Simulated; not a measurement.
# Simulated STM of Cu(110) with every second atom of each close-packed row removed, part 2 of 3

Aim: Tersoff-Hamann images and vacuum spectra of Cu(110) with every second atom of each close-packed row removed.

Plane-wave DFT, LDA, built-in PAW (the session's first sound run).

So far, work function, upper face (eV): step 2 (relaxing the slab) 4.72.

**3. Band densities for the images**

This step: plane-wave DFT, LDA, built-in PAW; Tersoff-Hamann images.

In the Tersoff-Hamann model the current follows the density of the states between the Fermi level and the bias, at the tip's place. That density is a faint tail, so the mesh is dense, empty bands are added and converged tightly, and narrow windows give the spectrum.

Contents of input.yaml:

```yaml
crystal:
  lattice:
    - [3.61, 0.0, 0.0]
    - [0.0, 5.1053109602, 0.0]
    - [0.0, 0.0, 22.1053109602]
  atoms:
    - { symbol: Cu, position: [0.0, 0.0, 0.384522978] }
    - { symbol: Cu, position: [0.0, 0.5, 0.384522978] }
    - { symbol: Cu, position: [0.5, 0.25, 0.442261489] }
    - { symbol: Cu, position: [0.5, 0.75, 0.442261489] }
    - { symbol: Cu, position: [0.0, 0.0, 0.4936729445] }
    - { symbol: Cu, position: [0.0, 0.5, 0.4995315179] }
    - { symbol: Cu, position: [0.5, 0.2479856998, 0.5512029644] }
    - { symbol: Cu, position: [0.5, 0.7520143002, 0.5512029644] }
    - { symbol: Cu, position: [0.0, 0.0, 0.5978536769] }
kpoints:
  mp_grid: { grid: [16, 12, 1] }
hamiltonian:
  xc: lda
scf:
  occupations: { method: fermi_dirac, width: 0.05 }
  convergence: { dr2_threshold: 1.0e-09 }
  n_extra_bands: 20
efield:
  axis: 3
  dipole_correction: true
  ramp_position: 0.97
  ramp_width: 0.06
output:
  band_densities:
    - { e_range: [-0.1, 0] }
    - { e_range: [-0.5, 0] }
    - { e_range: [-1.0, 0] }
    - { e_range: [0, 0.1] }
    - { e_range: [0, 0.5] }
    - { e_range: [0, 1.0] }
    - { e_range: [-2.0, -1.8] }
    - { e_range: [-1.8, -1.6] }
    - { e_range: [-1.6, -1.4] }
    - { e_range: [-1.4, -1.2] }
    - { e_range: [-1.2, -1.0] }
    - { e_range: [-1.0, -0.8] }
    - { e_range: [-0.8, -0.6] }
    - { e_range: [-0.6, -0.4] }
    - { e_range: [-0.4, -0.2] }
    - { e_range: [-0.2, 0.0] }
    - { e_range: [0.0, 0.2] }
    - { e_range: [0.2, 0.4] }
    - { e_range: [0.4, 0.6] }
    - { e_range: [0.6, 0.8] }
    - { e_range: [0.8, 1.0] }
    - { e_range: [1.0, 1.2] }
    - { e_range: [1.2, 1.4] }
    - { e_range: [1.4, 1.6] }
    - { e_range: [1.6, 1.8] }
    - { e_range: [1.8, 2.0] }
  band_residual_tolerance: 0.0001
  dos: { projected: true, e_range: [-5, 4] }
  write_potential: true
  write_density: true
  volumetric_format: npy
```

Run with:

```console
$ dft run input.yaml --threads 4 --pin off --max-ram 6144MiB --backend cpu --events-out ev --progress --plain --runs-dir out
```

Numbers of over 12 decimals in the logs are rounded to 6 here.

Output:

```text
[...]
Crystal: 9 atoms, lattice volume = 407.405 Å³
Basis set: ecut = 420 eV, 7957 PW (Γ)
Bands: 106, of which v1, the nominal top of the filled ones, is band 86 counted from 1 (85 counted from 0)
Symmetry: 4 space group operations
[...]
k-points: 63 of 192
[...]
SCF iter   1: F=—  HF=-58996.102434 eV  |F-HF|=—  |Δ(HF+E_count)|=         —  Δρ=1.14e-2  dr2=3.81e-1  ethr=1.77e-3  p=0.003 e·Å  D=1.11e-3 V/Å  ΔV_dip=-0.02 eV  dr2_dipole=1.63e-3  V_vac-E_F(+/−)=4.59/4.61 eV  ⟨swp⟩=8.2  Hψ=30089  notcnv=0  defer=379
[...]
SCF iter  14: F=-58996.036598 eV  HF=-58996.036598 eV  |F-HF|=1.36e-9  |Δ(HF+E_count)|=   5.15e-9  Δρ=3.01e-7  dr2=2.04e-10  ethr=1.00e-12  p=0.005 e·Å  D=2.33e-3 V/Å  ΔV_dip=-0.05 eV  dr2_dipole=2.44e-12  V_vac-E_F(+/−)=4.76/4.81 eV  ⟨swp⟩=20.2  Hψ=31766  notcnv=0
SCF 1 converged in 14 iterations: F = -58996.036598 eV  dr2 = 2.04e-10
[...]
SCF converged after 14 iterations
Free energy (F): -58996.036598 eV
[...]
Internal energy: -58996.010261 eV  (E = F + TS)
E sigma→0 (E₀):  -58996.023430 eV
Entropy (-TS):   -0.026337 eV (-2.926 meV/atom)
Fermi energy:    0.749096 eV
Dipole field:    D = 0.002330 V/Å  (p = 0.005245 e·Å, saw-weighted, corrected)
Work function:   Φ+ = 4.7595 eV   Φ− = 4.8110 eV
[...]
--- Band table (eV; the first three rows and the last of 63) ---
  k-point 0: bands = [... 82 lower, -0.4497, -0.1225, 0.7735, 0.7882, 1.8443, 2.0603, 2.1693, 3.4985, ... 16 higher]
  k-point 1: bands = [... 82 lower, -0.4594, -0.1182, 0.1862, 1.1644, 1.5309, 2.1244, 2.7373, 3.5821, ... 16 higher]
  k-point 2: bands = [... 82 lower, -0.4780, -0.3061, -0.0661, 0.4599, 2.1149, 2.4971, 2.8177, 3.8230, ... 16 higher]
  k-point 62: bands = [... 82 lower, -0.3042, -0.2300, -0.1970, 0.8631, 1.1141, 1.3763, 1.7535, 3.2793, ... 16 higher]
--- Band densities, each state counted as filled ---
  window                                       electrons  max residual (eV)  cut levels
  e_range: [-0.1, 0]                            0.270833             4.3e-6           0
  e_range: [-0.5, 0]                            1.614583             4.3e-6           0
  e_range: [-1, 0]                              3.156250             4.3e-6           0
  e_range: [0, 0.1]                             0.395833             1.2e-5           0
  e_range: [0, 0.5]                             1.447917             3.1e-5           0
  e_range: [0, 1]                               2.885417             3.1e-5           0
  e_range: [-2, -1.8]                           7.770833             2.3e-6           1
  e_range: [-1.8, -1.6]                        10.145833             2.3e-6           1
  e_range: [-1.6, -1.4]                         8.322917             2.5e-6           0
  e_range: [-1.4, -1.2]                         2.770833             2.6e-6           0
  e_range: [-1.2, -1]                           0.864583             1.6e-6           0
  e_range: [-1, -0.8]                           0.500000             2.6e-6           0
  e_range: [-0.8, -0.6]                         0.666667             7.8e-7           0
  e_range: [-0.6, -0.4]                         0.770833             7.6e-7           0
  e_range: [-0.4, -0.2]                         0.604167             2.8e-6           0
  e_range: [-0.2, 0]                            0.614583             4.3e-6           0
  e_range: [0, 0.2]                             0.625000             2.2e-5           0
  e_range: [0.2, 0.4]                           0.541667             3.1e-5           0
  e_range: [0.4, 0.6]                           0.531250             3.1e-5           0
  e_range: [0.6, 0.8]                           0.510417             2.7e-5           0
  e_range: [0.8, 1]                             0.677083             2.6e-5           0
  e_range: [1, 1.2]                             0.562500             1.6e-5           0
  e_range: [1.2, 1.4]                           0.416667             3.4e-5           0
  e_range: [1.4, 1.6]                           0.697917             2.4e-5           0
  e_range: [1.6, 1.8]                           0.645833             2.2e-5           0
  e_range: [1.8, 2]                             0.750000             2.0e-5           0
```

Run time: 2.4 min. Hardware: 4 threads of Arm Neoverse V1, shared host; peak memory 2.9 GiB.

The column dr2 measures how far the density is from self-consistency, as an energy; F and HF (Harris–Foulkes) agree once it is small.

This step gave:

| Quantity | Value |
| --- | --- |
| energy at zero smearing | -58996.0234 eV |
| work function, upper face | 4.760 eV |
| work function, lower face | 4.811 eV |
| dipole along the normal | 0.005245 e·Å |
| decay constant at -0.1 V | 1.240 Å⁻¹ |
| decay constant at -0.5 V | 1.222 Å⁻¹ |
| decay constant at -1 V | 1.216 Å⁻¹ |
| decay constant at +0.1 V | 1.247 Å⁻¹ |
| decay constant at +0.5 V | 1.240 Å⁻¹ |
| decay constant at +1 V | 1.231 Å⁻¹ |
| step between the vacuum levels | -0.05150 eV |

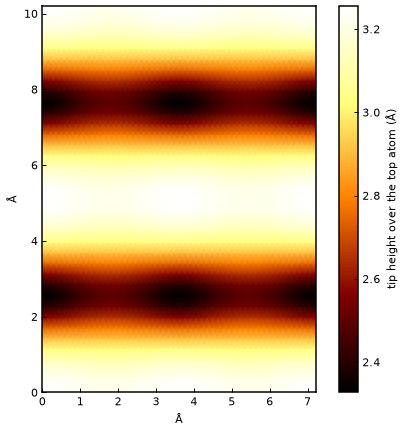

Tip height over the top atom over a1 and a2. Constant current at the density 1.586e-05 e/Å^3, sample bias +0.1 V. The cell is repeated, with its origin at the lower left corner.

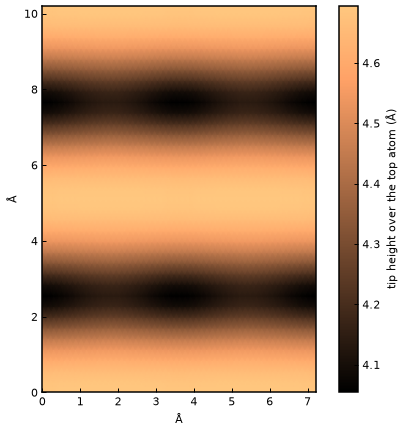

Tip height over the top atom over a1 and a2. Constant current at the density 3.849e-07 e/Å^3, sample bias +0.1 V. The cell is repeated, with its origin at the lower left corner.

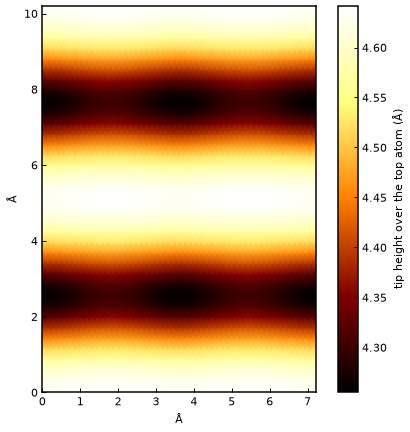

Tip height over the top atom over a1 and a2. Constant current at the density 1.156e-06 e/Å^3, sample bias +0.5 V. The cell is repeated, with its origin at the lower left corner.

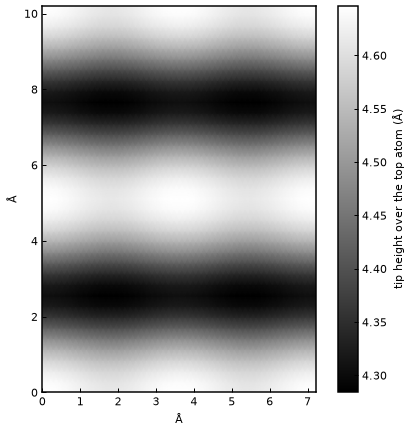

Tip height over the top atom over a1 and a2. Constant current at the density 4.079e-06 e/Å^3, sample bias -1 V. The cell is repeated, with its origin at the lower left corner.

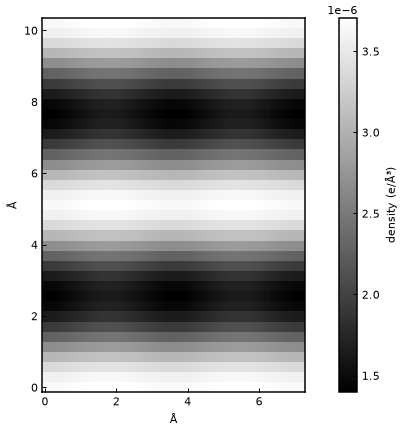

Density over a1 and a2. Constant height 4.5 Å over the top atom, sample bias +1 V. The cell is repeated, with its origin at the lower left corner.

Local density of states 4 A over the top atom against energy, zero at the Fermi level; values in e/(Å³ eV):

```
energy (eV)  mean over the cell  over Cu (atom 9)
      -1.90              4.9e-6            7.3e-6
      -1.70              4.0e-6            5.8e-6
      -1.50              2.2e-6            3.2e-6
      -1.30              1.5e-6            3.9e-6
      -1.10              1.5e-6            2.6e-6
      -0.90              1.2e-5            1.8e-5
      -0.70              1.4e-5            2.1e-5
      -0.50              1.6e-5            2.4e-5
      -0.30              1.4e-5            2.3e-5
      -0.10              1.4e-5            2.3e-5
      -0.05              5.3e-6            7.1e-6
       0.05              1.4e-5            2.3e-5
       0.10              1.0e-5            1.7e-5
       0.30              7.9e-6            1.2e-5
       0.50              8.1e-6            9.2e-6
       0.70              7.7e-6            1.1e-5
       0.90              1.0e-5            1.6e-5
       1.10              1.0e-5            1.5e-5
       1.30              4.5e-5            6.9e-5
       1.50              1.5e-4            2.1e-4
       1.70              1.0e-4            1.4e-4
       1.90              1.5e-4            2.1e-4
```

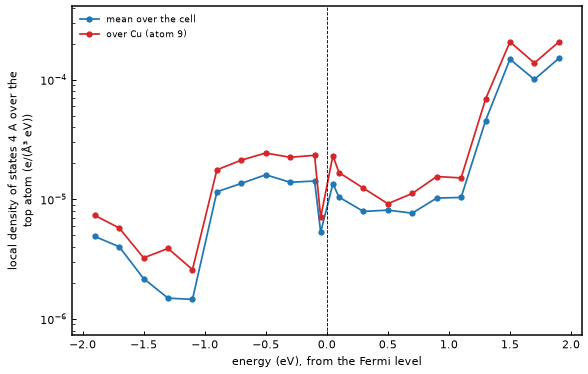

Local density of states 4 A over the top atom, plotted against energy.

States from 0 to 0.5 eV. Table of planar mean of the window's density by height over the top atom:

```
height over the top atom (Å)  planar mean of the window's density (e/Å³)
                        1.50                                     0.00139
                        1.75                                      8.3e-4
                        2.00                                      4.8e-4
                        2.25                                      2.7e-4
                        2.50                                      1.5e-4
                        2.75                                      8.5e-5
                        3.00                                      4.7e-5
                        3.25                                      2.6e-5
                        3.50                                      1.4e-5
                        3.75                                      7.5e-6
                        4.00                                      4.0e-6
                        4.25                                      2.2e-6
                        4.50                                      1.2e-6
                        4.75                                      6.2e-7
                        5.00                                      3.3e-7
                        5.25                                      1.8e-7
                        5.50                                      9.4e-8
                        5.75                                      5.0e-8
                        6.00                                      2.7e-8
                        6.25                                      1.4e-8
                        6.50                                      7.7e-9
                        6.75                                      4.2e-9
                        7.00                                      2.3e-9
```

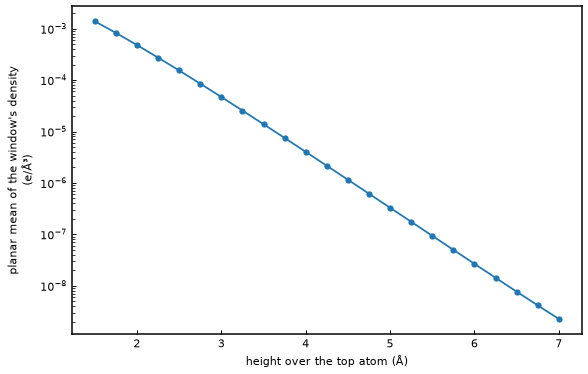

Planar mean of the window's density against height over the top atom.

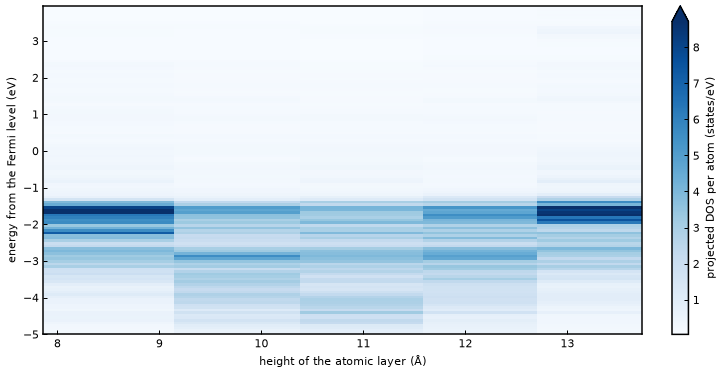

Projected DOS per atom over height of the atomic layer and energy from the Fermi level. Layers: Cu2 Cu2 Cu2 Cu2 Cu from below.

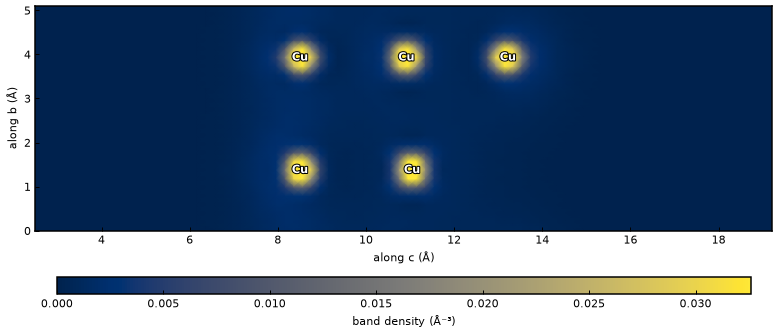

Band density in the cb plane at fractional x = 0.000, with atoms of Cu within 0.2 Å of it. The map starts off the cell's origin, so that atoms lie inside it. The far vacuum is left out of the map.

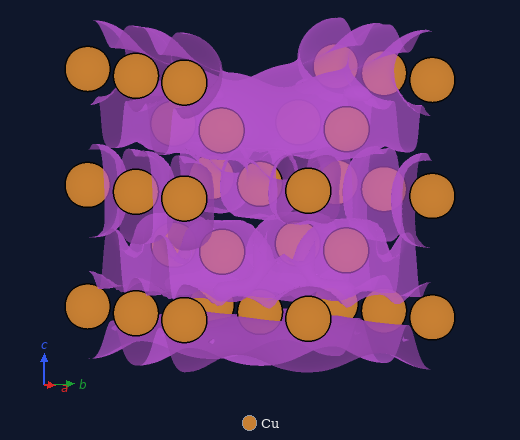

Surface of band density = 0.0015 Å⁻³, which holds about 70 % of the integral of its size. 2×1×1 cells are drawn.

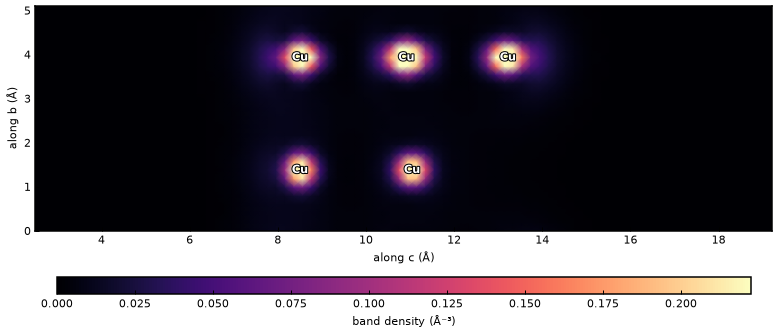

Band density in the cb plane at fractional x = 0.000, with atoms of Cu within 0.2 Å of it. The map starts off the cell's origin, so that atoms lie inside it. The far vacuum is left out of the map.

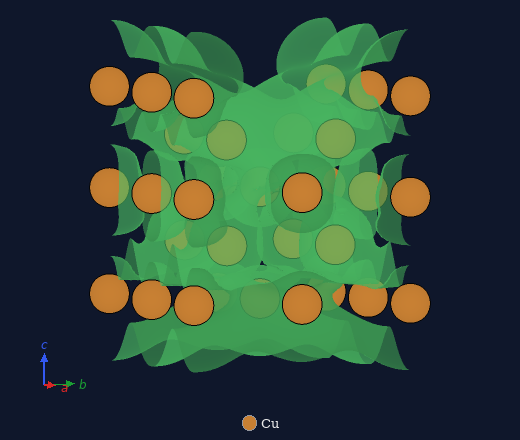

Surface of band density = 0.0076 Å⁻³, which holds about 70 % of the integral of its size. 2×1×1 cells are drawn.

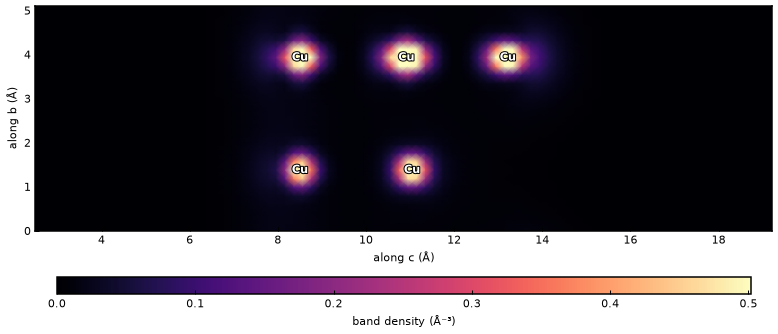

Band density in the cb plane at fractional x = 0.000, with atoms of Cu within 0.2 Å of it. The map starts off the cell's origin, so that atoms lie inside it. The far vacuum is left out of the map.

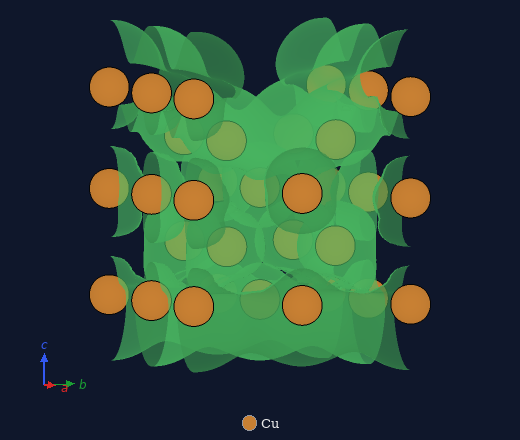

Surface of band density = 0.014 Å⁻³, which holds about 70 % of the integral of its size. 2×1×1 cells are drawn.

By hand: a state at energy E under a flat barrier decays with κ = 0.512 √(barrier in eV) Å⁻¹. For the window at +0.1 V the mean barrier is 4.76 − (+0.05) = 4.71 eV, so κ = 1.11 Å⁻¹ for states at the zone centre; the fit gives 1.25 Å⁻¹. It is larger, as for states with momentum along the surface, which decay faster.

Over the biases and setpoints the corrugation runs from 0.22 to 0.93 Å.

**4. A changed input**

A run with a changed input: it repeats the earlier run that gave the images with kpoints.mp_grid.grid from [16, 12, 1] to [4, 3, 1]; its output block differs too.

input.yaml, the sections that differ from step 3:

```yaml
kpoints:
  mp_grid: { grid: [4, 3, 1] }
output:
  band_densities: [{ e_range: [-0.5, 0] }, { e_range: [0, 0.5] }]
  write_potential: true
  write_density: true
  volumetric_format: npy
# crystal, hamiltonian, scf, efield: as in step 3
```

Output:

```text
[...]
Crystal: 9 atoms, lattice volume = 407.405 Å³
Basis set: ecut = 420 eV, 7957 PW (Γ)
Bands: 106, of which v1, the nominal top of the filled ones, is band 86 counted from 1 (85 counted from 0)
Symmetry: 4 space group operations
[...]
k-points: 6 of 12
[...]
SCF iter   1: F=—  HF=-58995.967347 eV  |F-HF|=—  |Δ(HF+E_count)|=         —  Δρ=1.18e-2  dr2=4.01e-1  ethr=1.77e-3  p=0.003 e·Å  D=1.11e-3 V/Å  ΔV_dip=-0.02 eV  dr2_dipole=1.06e-3  V_vac-E_F(+/−)=4.54/4.56 eV  ⟨swp⟩=7.8  Hψ=2781  notcnv=0  defer=25
[...]
SCF iter  16: F=-58995.903561 eV  HF=-58995.903561 eV  |F-HF|=2.35e-9  |Δ(HF+E_count)|=   4.84e-9  Δρ=3.41e-7  dr2=4.15e-10  ethr=1.00e-12  p=0.008 e·Å  D=3.70e-3 V/Å  ΔV_dip=-0.08 eV  dr2_dipole=2.89e-12  V_vac-E_F(+/−)=4.66/4.74 eV  ⟨swp⟩=16.3  Hψ=2772  notcnv=0
SCF 1 converged in 16 iterations: F = -58995.903561 eV  dr2 = 4.15e-10
[...]
SCF converged after 16 iterations
Free energy (F): -58995.903561 eV
[...]
Internal energy: -58995.852706 eV  (E = F + TS)
E sigma→0 (E₀):  -58995.878134 eV
Entropy (-TS):   -0.050855 eV (-5.651 meV/atom)
Fermi energy:    0.821256 eV
Dipole field:    D = 0.003699 V/Å  (p = 0.008329 e·Å, saw-weighted, corrected)
Work function:   Φ+ = 4.6551 eV   Φ− = 4.7368 eV
[...]
--- Band table (eV; the first three rows and the last of 6) ---
  k-point 0: bands = [... 82 lower, -0.4111, -0.0998, 0.8043, 0.8161, 1.8787, 2.0968, 2.1906, 3.5393, ... 16 higher]
  k-point 1: bands = [... 82 lower, -0.6406, -0.6246, -0.4518, 0.3117, 1.7001, 2.7545, 4.3625, 4.7230, ... 16 higher]
  k-point 2: bands = [... 82 lower, -0.5739, 0.0763, 0.7306, 0.9750, 1.0291, 2.4800, 2.9526, 2.9851, ... 16 higher]
  k-point 5: bands = [... 82 lower, -0.5118, 0.1386, 0.1454, 0.4572, 0.7891, 2.0692, 2.0902, 2.8543, ... 16 higher]
--- Band densities, each state counted as filled ---
  window                                       electrons  max residual (eV)  cut levels
  e_range: [-0.5, 0]                            1.333333             3.8e-6           0
  e_range: [0, 0.5]                             1.666667             1.7e-5           0
```

Run time: 12 s. Hardware: 4 threads; peak memory 1.1 GiB.

```
                                    quantity  this run  earlier run  difference
              work function, upper face (eV)     4.655        4.760       -0.10
              work function, lower face (eV)     4.737        4.811      -0.074
               dipole along the normal (e·Å)  0.008329     0.005245      0.0031
              decay constant at -0.5 V (Å⁻¹)     1.273        1.222       0.051
corrugation at -0.5 V, setpoint from 3 Å (Å)    0.4879       0.6685       -0.18
              decay constant at +0.5 V (Å⁻¹)     1.211        1.240      -0.029
corrugation at +0.5 V, setpoint from 3 Å (Å)    0.5114       0.5944      -0.083
```

What moves beyond 0.01 in its unit (for the dipole 0.5 % and 5e-5 e·Å, for corrugations under 0.1 Å a tenth of their size): dipole along the normal (+0.00308 e·Å), corrugation at -0.5 V, setpoint from 3 Å (-0.181 Å), work function, upper face (-0.104 eV), corrugation at +0.5 V, setpoint from 3 Å (-0.083 Å) and work function, lower face (-0.0742 eV), among others.

The change shows in the results, which are not taken further.

[end of part 2 of 3]

[Logs are printed without paths, hosts, clocks, repeated set-up lines and the standing remarks that a program may print on its own settings, such as how far it seeks lower states.]

[Hosts, paths, dates, database ids (printed as entryN), source tags and the programs' standing remarks are cut or masked in the printed files.]
